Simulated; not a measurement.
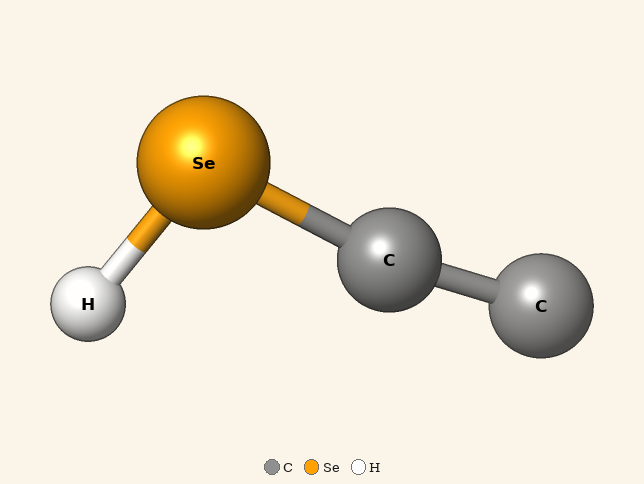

Charge +1, singlet. The computed structure is the end point of a PBE0-D4/def2-TZVP optimisation. No frequency run is at hand to confirm it as a minimum. Method: RKS PBE0-D4/def2-TZVPP.

Predict the main results.

The species is C2HSe(+).
- HOMO energy (Kohn–Sham orbital): −15.04 eV
- LUMO energy (Kohn–Sham orbital): −12.21 eV
- HOMO–LUMO gap: 2.83 eV

Timing: the PBE0-D4/def2-TZVPP run behind this (4 atoms in its input) took 1.4 s on 2 threads of Arm Neoverse V1. The host was shared, so the time is rough. The program was a development build.
